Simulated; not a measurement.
# Molecular dynamics of AlBH6O (part 1 of 3)

AlBH6O, computed with RHF/def2-SVP.

It belongs to a series of runs on one base structure; here: dynamics from the highest image of the converged band. Figures and captions count atoms from 1; the log counts them from 0 in places.

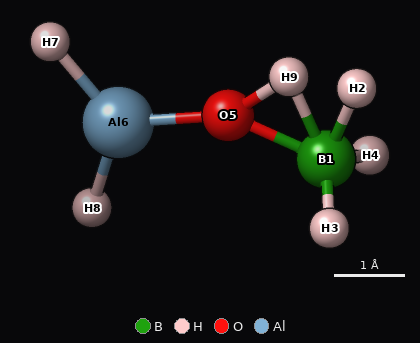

Fig. 1: The structure as given in the input (ball-and-stick view, seen at a tilt; atoms are numbered from 1 in the order of the input). Sticks mark near contacts. Bond lengths as drawn: Al–H 1.57 Å, Al–O 1.71 Å, B–H 1.20 to 1.42 Å, B–O 1.55 Å and H–O 1.22 Å.

Input file:
```yaml
crystal:
  periodic: [false, false, false]
  atoms:
    - { symbol: B, position_ang: [-0.187574, -0.105012, 0.224698] }
    - { symbol: H, position_ang: [0.479974, -0.033978, 1.412091] }
    - { symbol: H, position_ang: [0.556673, 0.332356, -0.612445] }
    - { symbol: H, position_ang: [-1.256338, 0.417002, 0.401766] }
    - { symbol: O, position_ang: [-0.22059, -1.652353, 0.294846] }
    - { symbol: Al, position_ang: [-0.7058, -3.116421, -0.435198] }
    - { symbol: H, position_ang: [-0.341893, -4.4391, 0.328724] }
    - { symbol: H, position_ang: [-1.473877, -3.057818, -1.803032] }
    - { symbol: H, position_ang: [0.310727, -1.015275, 1.191249] }
basis:
  gaussian: { orbitals: def2-SVP }
hamiltonian:
  xc: hf
md:
  timestep: 0.5
  n_steps: 200
  ensemble: nve
  temperature: 300.0
  initial_velocities: maxwell_boltzmann
  seed: 8007
```

Hardware: 1 thread of Arm Neoverse V1, 24 GiB of memory available, shared host.

Run as:
```bash
dft run input.yaml --threads 1 --pin off --max-ram 2048MiB --backend cpu --events-out ev --progress --plain --runs-dir out
```

The program's output:
```
Engine: dft, aarch64-unknown-linux-gnu
Functional definition: HF
  exchange = exact_x
  correlation = 0
801 factors; integrals over basis functions are off by at most 3.6e-4 eV
mean field evaluation 1: about -9378.9748 eV, gradient 3.3e1 eV
mean field evaluation 2: about -9378.9784 eV, gradient 3.3e1 eV
mean field evaluation 4: about -9381.4310 eV, gradient 2.9e0 eV
mean field evaluation 8: about -9381.4619 eV, gradient 6.2e-3 eV
mean field -9381.46193153 eV, -344.7623670004 hartree, gradient 2.0e-5 eV, S^2 0.000000; 0 other end points of the search recorded, 0 dependent functions left out
the calculation of the forces begins
reference -9381.46193153 eV, -344.7623670004 hartree; 16, 16 occupied and 60, 60 virtual orbitals, 801 factors
md step     0: t =     0.00 fs  T =   300.0 K  F+E_penalty+E_count = -9381.46193153 eV  E_kin = 0.271446 eV  conserved = -9381.19048553 eV  (28 SCF iters)
these checks for a lower state are left out or cut short: starts, cluster_reference, orbital_swaps, neighbouring_geometries, increment
801 factors; integrals over basis functions are off by at most 3.6e-4 eV
mean field -9381.45825013 eV, -344.7622317113 hartree, gradient 2.2e-5 eV, S^2 0.000000; 0 other end points of the search recorded, 0 dependent functions left out
the calculation of the forces begins
reference -9381.45825013 eV, -344.7622317113 hartree; 16, 16 occupied and 60, 60 virtual orbitals, 801 factors
md step     1: t =     0.50 fs  T =   296.0 K  F+E_penalty+E_count = -9381.45825013 eV  E_kin = 0.267792 eV  conserved = -9381.19045773 eV  (23 SCF iters)
[... from here on the SCF iterations and repeated set-up lines of each step are left out, up to the last step ...]
md step     2: t =     1.00 fs  T =   284.4 K  F+E_penalty+E_count = -9381.44772633 eV  E_kin = 0.257366 eV  conserved = -9381.19036083 eV  (23 SCF iters)
md step     3: t =     1.50 fs  T =   267.1 K  F+E_penalty+E_count = -9381.43192442 eV  E_kin = 0.241714 eV  conserved = -9381.19021037 eV  (23 SCF iters)
md step     4: t =     2.00 fs  T =   246.7 K  F+E_penalty+E_count = -9381.41323987 eV  E_kin = 0.223203 eV  conserved = -9381.19003649 eV  (23 SCF iters)
md step     5: t =     2.50 fs  T =   226.1 K  F+E_penalty+E_count = -9381.39442593 eV  E_kin = 0.204550 eV  conserved = -9381.18987630 eV  (23 SCF iters)
md step     6: t =     3.00 fs  T =   208.1 K  F+E_penalty+E_count = -9381.37801737 eV  E_kin = 0.188255 eV  conserved = -9381.18976230 eV  (23 SCF iters)
md step     7: t =     3.50 fs  T =   194.6 K  F+E_penalty+E_count = -9381.36582705 eV  E_kin = 0.176116 eV  conserved = -9381.18971143 eV  (23 SCF iters)
md step     8: t =     4.00 fs  T =   186.7 K  F+E_penalty+E_count = -9381.35868456 eV  E_kin = 0.168965 eV  conserved = -9381.18971910 eV  (23 SCF iters)
md step     9: t =     4.50 fs  T =   184.3 K  F+E_penalty+E_count = -9381.35650398 eV  E_kin = 0.166742 eV  conserved = -9381.18976221 eV  (23 SCF iters)
md step    10: t =     5.00 fs  T =   186.6 K  F+E_penalty+E_count = -9381.35863883 eV  E_kin = 0.168830 eV  conserved = -9381.18980861 eV  (23 SCF iters)
md step    11: t =     5.50 fs  T =   192.9 K  F+E_penalty+E_count = -9381.36438134 eV  E_kin = 0.174553 eV  conserved = -9381.18982867 eV  (23 SCF iters)
md step    12: t =     6.00 fs  T =   202.9 K  F+E_penalty+E_count = -9381.37343098 eV  E_kin = 0.183627 eV  conserved = -9381.18980447 eV  (23 SCF iters)
md step    13: t =     6.50 fs  T =   217.1 K  F+E_penalty+E_count = -9381.38619257 eV  E_kin = 0.196459 eV  conserved = -9381.18973370 eV  (23 SCF iters)
md step    14: t =     7.00 fs  T =   236.7 K  F+E_penalty+E_count = -9381.40383414 eV  E_kin = 0.214203 eV  conserved = -9381.18963150 eV  (22 SCF iters)
md step    15: t =     7.50 fs  T =   263.7 K  F+E_penalty+E_count = -9381.42808802 eV  E_kin = 0.238561 eV  conserved = -9381.18952748 eV  (22 SCF iters)
md step    16: t =     8.00 fs  T =   299.9 K  F+E_penalty+E_count = -9381.46083177 eV  E_kin = 0.271370 eV  conserved = -9381.18946141 eV  (22 SCF iters)
md step    17: t =     8.50 fs  T =   347.1 K  F+E_penalty+E_count = -9381.50353227 eV  E_kin = 0.314063 eV  conserved = -9381.18946943 eV  (22 SCF iters)
md step    18: t =     9.00 fs  T =   405.8 K  F+E_penalty+E_count = -9381.55674828 eV  E_kin = 0.367186 eV  conserved = -9381.18956230 eV  (22 SCF iters)
md step    19: t =     9.50 fs  T =   475.6 K  F+E_penalty+E_count = -9381.62001509 eV  E_kin = 0.430317 eV  conserved = -9381.18969829 eV  (22 SCF iters)
md step    20: t =    10.00 fs  T =   555.6 K  F+E_penalty+E_count = -9381.69245913 eV  E_kin = 0.502676 eV  conserved = -9381.18978301 eV  (22 SCF iters)
md step    21: t =    10.50 fs  T =   645.8 K  F+E_penalty+E_count = -9381.77407019 eV  E_kin = 0.584335 eV  conserved = -9381.18973492 eV  (22 SCF iters)
md step    22: t =    11.00 fs  T =   748.2 K  F+E_penalty+E_count = -9381.86661425 eV  E_kin = 0.677007 eV  conserved = -9381.18960709 eV  (22 SCF iters)
md step    23: t =    11.50 fs  T =   865.3 K  F+E_penalty+E_count = -9381.97255959 eV  E_kin = 0.782944 eV  conserved = -9381.18961598 eV  (22 SCF iters)
md step    24: t =    12.00 fs  T =   996.8 K  F+E_penalty+E_count = -9382.09184670 eV  E_kin = 0.901904 eV  conserved = -9381.18994229 eV  (28 SCF iters)
md step    25: t =    12.50 fs  T =  1137.2 K  F+E_penalty+E_count = -9382.21941105 eV  E_kin = 1.028923 eV  conserved = -9381.19048842 eV  (22 SCF iters)
md step    26: t =    13.00 fs  T =  1277.4 K  F+E_penalty+E_count = -9382.34676659 eV  E_kin = 1.155831 eV  conserved = -9381.19093530 eV  (22 SCF iters)
md step    27: t =    13.50 fs  T =  1409.9 K  F+E_penalty+E_count = -9382.46677904 eV  E_kin = 1.275733 eV  conserved = -9381.19104635 eV  (22 SCF iters)
md step    28: t =    14.00 fs  T =  1532.3 K  F+E_penalty+E_count = -9382.57732198 eV  E_kin = 1.386480 eV  conserved = -9381.19084233 eV  (21 SCF iters)
md step    29: t =    14.50 fs  T =  1647.4 K  F+E_penalty+E_count = -9382.68114647 eV  E_kin = 1.490617 eV  conserved = -9381.19052910 eV  (22 SCF iters)
md step    30: t =    15.00 fs  T =  1760.0 K  F+E_penalty+E_count = -9382.78285542 eV  E_kin = 1.592518 eV  conserved = -9381.19033694 eV  (22 SCF iters)
md step    31: t =    15.50 fs  T =  1873.2 K  F+E_penalty+E_count = -9382.88534345 eV  E_kin = 1.694930 eV  conserved = -9381.19041343 eV  (22 SCF iters)
md step    32: t =    16.00 fs  T =  1985.7 K  F+E_penalty+E_count = -9382.98745985 eV  E_kin = 1.796682 eV  conserved = -9381.19077748 eV  (22 SCF iters)
md step    33: t =    16.50 fs  T =  2091.5 K  F+E_penalty+E_count = -9383.08372720 eV  E_kin = 1.892424 eV  conserved = -9381.19130300 eV  (22 SCF iters)
md step    34: t =    17.00 fs  T =  2182.3 K  F+E_penalty+E_count = -9383.16636710 eV  E_kin = 1.974628 eV  conserved = -9381.19173890 eV  (22 SCF iters)
md step    35: t =    17.50 fs  T =  2251.7 K  F+E_penalty+E_count = -9383.22919968 eV  E_kin = 2.037380 eV  conserved = -9381.19181965 eV  (22 SCF iters)
md step    36: t =    18.00 fs  T =  2298.9 K  F+E_penalty+E_count = -9383.27156559 eV  E_kin = 2.080081 eV  conserved = -9381.19148443 eV  (22 SCF iters)
md step    37: t =    18.50 fs  T =  2329.7 K  F+E_penalty+E_count = -9383.29896221 eV  E_kin = 2.107926 eV  conserved = -9381.19103633 eV  (22 SCF iters)
md step    38: t =    19.00 fs  T =  2351.3 K  F+E_penalty+E_count = -9383.31843128 eV  E_kin = 2.127521 eV  conserved = -9381.19090990 eV  (22 SCF iters)
md step    39: t =    19.50 fs  T =  2366.4 K  F+E_penalty+E_count = -9383.33229932 eV  E_kin = 2.141122 eV  conserved = -9381.19117705 eV  (23 SCF iters)
md step    40: t =    20.00 fs  T =  2371.4 K  F+E_penalty+E_count = -9383.33715226 eV  E_kin = 2.145691 eV  conserved = -9381.19146094 eV  (23 SCF iters)
md step    41: t =    20.50 fs  T =  2362.7 K  F+E_penalty+E_count = -9383.32920926 eV  E_kin = 2.137822 eV  conserved = -9381.19138697 eV  (23 SCF iters)
md step    42: t =    21.00 fs  T =  2341.8 K  F+E_penalty+E_count = -9383.30987271 eV  E_kin = 2.118949 eV  conserved = -9381.19092337 eV  (23 SCF iters)
md step    43: t =    21.50 fs  T =  2316.6 K  F+E_penalty+E_count = -9383.28641392 eV  E_kin = 2.096111 eV  conserved = -9381.19030249 eV  (23 SCF iters)
md step    44: t =    22.00 fs  T =  2297.4 K  F+E_penalty+E_count = -9383.26855896 eV  E_kin = 2.078760 eV  conserved = -9381.18979866 eV  (23 SCF iters)
md step    45: t =    22.50 fs  T =  2292.8 K  F+E_penalty+E_count = -9383.26420928 eV  E_kin = 2.074613 eV  conserved = -9381.18959590 eV  (23 SCF iters)
md step    46: t =    23.00 fs  T =  2306.2 K  F+E_penalty+E_count = -9383.27647954 eV  E_kin = 2.086729 eV  conserved = -9381.18975023 eV  (23 SCF iters)
md step    47: t =    23.50 fs  T =  2334.8 K  F+E_penalty+E_count = -9383.30279632 eV  E_kin = 2.112612 eV  conserved = -9381.19018460 eV  (23 SCF iters)
md step    48: t =    24.00 fs  T =  2371.2 K  F+E_penalty+E_count = -9383.33619181 eV  E_kin = 2.145498 eV  conserved = -9381.19069348 eV  (23 SCF iters)
md step    49: t =    24.50 fs  T =  2406.7 K  F+E_penalty+E_count = -9383.36860320 eV  E_kin = 2.177598 eV  conserved = -9381.19100543 eV  (29 SCF iters)
md step    50: t =    25.00 fs  T =  2435.9 K  F+E_penalty+E_count = -9383.39503442 eV  E_kin = 2.204080 eV  conserved = -9381.19095451 eV  (23 SCF iters)
md step    51: t =    25.50 fs  T =  2459.3 K  F+E_penalty+E_count = -9383.41590189 eV  E_kin = 2.225222 eV  conserved = -9381.19068012 eV  (23 SCF iters)
md step    52: t =    26.00 fs  T =  2480.3 K  F+E_penalty+E_count = -9383.43481834 eV  E_kin = 2.244247 eV  conserved = -9381.19057143 eV  (23 SCF iters)
md step    53: t =    26.50 fs  T =  2500.0 K  F+E_penalty+E_count = -9383.45295422 eV  E_kin = 2.262093 eV  conserved = -9381.19086073 eV  (23 SCF iters)
md step    54: t =    27.00 fs  T =  2513.8 K  F+E_penalty+E_count = -9383.46584020 eV  E_kin = 2.274529 eV  conserved = -9381.19131100 eV  (23 SCF iters)
md step    55: t =    27.50 fs  T =  2514.4 K  F+E_penalty+E_count = -9383.46658786 eV  E_kin = 2.275063 eV  conserved = -9381.19152501 eV  (23 SCF iters)
md step    56: t =    28.00 fs  T =  2498.2 K  F+E_penalty+E_count = -9383.45175566 eV  E_kin = 2.260422 eV  conserved = -9381.19133320 eV  (23 SCF iters)
md step    57: t =    28.50 fs  T =  2468.1 K  F+E_penalty+E_count = -9383.42404400 eV  E_kin = 2.233176 eV  conserved = -9381.19086787 eV  (23 SCF iters)
md step    58: t =    29.00 fs  T =  2431.5 K  F+E_penalty+E_count = -9383.39047573 eV  E_kin = 2.200101 eV  conserved = -9381.19037450 eV  (23 SCF iters)
md step    59: t =    29.50 fs  T =  2396.7 K  F+E_penalty+E_count = -9383.35865170 eV  E_kin = 2.168605 eV  conserved = -9381.19004642 eV  (23 SCF iters)
md step    60: t =    30.00 fs  T =  2369.2 K  F+E_penalty+E_count = -9383.33364782 eV  E_kin = 2.143680 eV  conserved = -9381.18996825 eV  (23 SCF iters)
md step    61: t =    30.50 fs  T =  2350.2 K  F+E_penalty+E_count = -9383.31660618 eV  E_kin = 2.126493 eV  conserved = -9381.19011343 eV  (22 SCF iters)
md step    62: t =    31.00 fs  T =  2337.3 K  F+E_penalty+E_count = -9383.30516865 eV  E_kin = 2.114820 eV  conserved = -9381.19034883 eV  (23 SCF iters)
md step    63: t =    31.50 fs  T =  2326.6 K  F+E_penalty+E_count = -9383.29564682 eV  E_kin = 2.105186 eV  conserved = -9381.19046061 eV  (23 SCF iters)
md step    64: t =    32.00 fs  T =  2316.6 K  F+E_penalty+E_count = -9383.28636840 eV  E_kin = 2.096107 eV  conserved = -9381.19026179 eV  (23 SCF iters)
md step    65: t =    32.50 fs  T =  2310.5 K  F+E_penalty+E_count = -9383.28040534 eV  E_kin = 2.090618 eV  conserved = -9381.18978694 eV  (23 SCF iters)
md step    66: t =    33.00 fs  T =  2315.9 K  F+E_penalty+E_count = -9383.28483942 eV  E_kin = 2.095458 eV  conserved = -9381.18938123 eV  (23 SCF iters)
md step    67: t =    33.50 fs  T =  2338.8 K  F+E_penalty+E_count = -9383.30558690 eV  E_kin = 2.116159 eV  conserved = -9381.18942789 eV  (23 SCF iters)
md step    68: t =    34.00 fs  T =  2378.3 K  F+E_penalty+E_count = -9383.34188872 eV  E_kin = 2.151968 eV  conserved = -9381.18992118 eV  (23 SCF iters)
md step    69: t =    34.50 fs  T =  2426.9 K  F+E_penalty+E_count = -9383.38638921 eV  E_kin = 2.195918 eV  conserved = -9381.19047107 eV  (23 SCF iters)
md step    70: t =    35.00 fs  T =  2475.6 K  F+E_penalty+E_count = -9383.43073727 eV  E_kin = 2.240003 eV  conserved = -9381.19073398 eV  (23 SCF iters)
md step    71: t =    35.50 fs  T =  2519.9 K  F+E_penalty+E_count = -9383.47073801 eV  E_kin = 2.280058 eV  conserved = -9381.19068007 eV  (23 SCF iters)
md step    72: t =    36.00 fs  T =  2560.2 K  F+E_penalty+E_count = -9383.50701914 eV  E_kin = 2.316520 eV  conserved = -9381.19049870 eV  (23 SCF iters)
md step    73: t =    36.50 fs  T =  2599.3 K  F+E_penalty+E_count = -9383.54227068 eV  E_kin = 2.351869 eV  conserved = -9381.19040162 eV  (23 SCF iters)
md step    74: t =    37.00 fs  T =  2638.6 K  F+E_penalty+E_count = -9383.57793999 eV  E_kin = 2.387425 eV  conserved = -9381.19051460 eV  (23 SCF iters)
md step    75: t =    37.50 fs  T =  2676.0 K  F+E_penalty+E_count = -9383.61218529 eV  E_kin = 2.421337 eV  conserved = -9381.19084835 eV  (24 SCF iters)
md step    76: t =    38.00 fs  T =  2705.9 K  F+E_penalty+E_count = -9383.63965290 eV  E_kin = 2.448341 eV  conserved = -9381.19131165 eV  (23 SCF iters)
md step    77: t =    38.50 fs  T =  2720.3 K  F+E_penalty+E_count = -9383.65307112 eV  E_kin = 2.461371 eV  conserved = -9381.19169986 eV  (23 SCF iters)
md step    78: t =    39.00 fs  T =  2712.9 K  F+E_penalty+E_count = -9383.64647935 eV  E_kin = 2.454708 eV  conserved = -9381.19177184 eV  (23 SCF iters)
md step    79: t =    39.50 fs  T =  2682.8 K  F+E_penalty+E_count = -9383.61888991 eV  E_kin = 2.427477 eV  conserved = -9381.19141314 eV  (23 SCF iters)
md step    80: t =    40.00 fs  T =  2635.9 K  F+E_penalty+E_count = -9383.57582883 eV  E_kin = 2.385011 eV  conserved = -9381.19081782 eV  (23 SCF iters)
md step    81: t =    40.50 fs  T =  2581.6 K  F+E_penalty+E_count = -9383.52628231 eV  E_kin = 2.335873 eV  conserved = -9381.19040905 eV  (23 SCF iters)
md step    82: t =    41.00 fs  T =  2526.6 K  F+E_penalty+E_count = -9383.47651127 eV  E_kin = 2.286091 eV  conserved = -9381.19042034 eV  (23 SCF iters)
md step    83: t =    41.50 fs  T =  2471.3 K  F+E_penalty+E_count = -9383.42670452 eV  E_kin = 2.236073 eV  conserved = -9381.19063144 eV  (23 SCF iters)
md step    84: t =    42.00 fs  T =  2413.1 K  F+E_penalty+E_count = -9383.37408067 eV  E_kin = 2.183433 eV  conserved = -9381.19064764 eV  (23 SCF iters)
md step    85: t =    42.50 fs  T =  2352.2 K  F+E_penalty+E_count = -9383.31861655 eV  E_kin = 2.128305 eV  conserved = -9381.19031188 eV  (22 SCF iters)
md step    86: t =    43.00 fs  T =  2294.1 K  F+E_penalty+E_count = -9383.26553210 eV  E_kin = 2.075766 eV  conserved = -9381.18976635 eV  (22 SCF iters)
md step    87: t =    43.50 fs  T =  2248.0 K  F+E_penalty+E_count = -9383.22330572 eV  E_kin = 2.034039 eV  conserved = -9381.18926665 eV  (23 SCF iters)
md step    88: t =    44.00 fs  T =  2222.3 K  F+E_penalty+E_count = -9383.19977505 eV  E_kin = 2.010758 eV  conserved = -9381.18901695 eV  (23 SCF iters)
md step    89: t =    44.50 fs  T =  2221.2 K  F+E_penalty+E_count = -9383.19887785 eV  E_kin = 2.009769 eV  conserved = -9381.18910900 eV  (24 SCF iters)
md step    90: t =    45.00 fs  T =  2243.1 K  F+E_penalty+E_count = -9383.21915276 eV  E_kin = 2.029641 eV  conserved = -9381.18951179 eV  (23 SCF iters)
```

The run behind this (9 atoms in its input) took 2.7 min of wall time on one thread of Arm Neoverse V1. The machine was shared, and the program was a development build.
